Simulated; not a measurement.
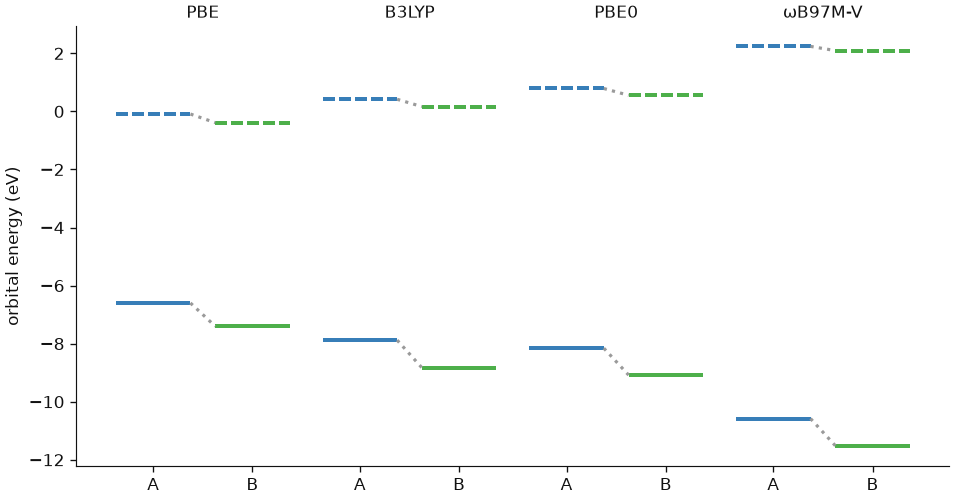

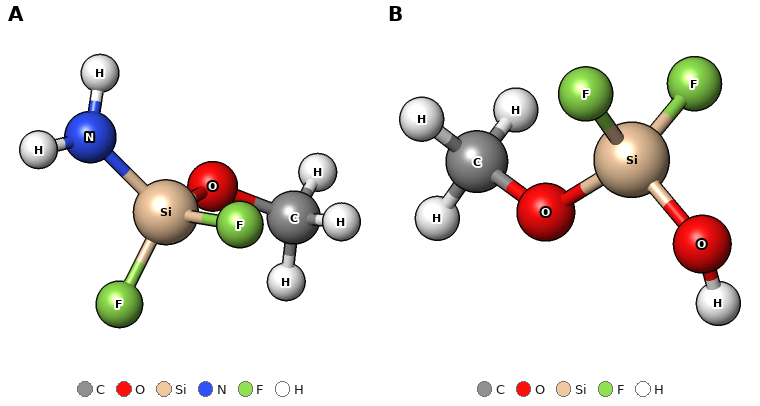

One change: A, CH₅F₂NOSi (SMILES CO[Si](N)(F)F), becomes B, CH₄F₂O₂Si (SMILES CO[Si](O)(F)F). NH₂ on Si is replaced by OH. HOMO (solid) and LUMO (dashed) computed in def2-TZVPP at PBE0-D4/def2-TZVP geometries, both minima by their frequencies, gas phase. Empty levels above zero depend strongly on the basis.

> What does the change do to HOMO and LUMO?

PBE: the HOMO falls by 0.80 eV, the LUMO falls by 0.30 eV, and the separation goes from 6.51 to 7.01 eV. B3LYP: the HOMO falls by 0.95 eV, the LUMO falls by 0.25 eV, and the separation goes from 8.30 to 9.00 eV. PBE0: the HOMO falls by 0.93 eV, the LUMO falls by 0.23 eV, and the separation goes from 8.95 to 9.64 eV. ωB97M-V: the HOMO falls by 0.93 eV, the LUMO falls by 0.15 eV, and the separation goes from 12.82 to 13.61 eV.

> Do the functionals agree on the effect?

They agree on the direction for both levels; the HOMO shift lies between −0.95 and −0.80 eV and the LUMO shift between −0.30 and −0.15 eV, while the separations themselves differ by up to 6.6 eV between functionals.

Note: one conformer of each flexible molecule.
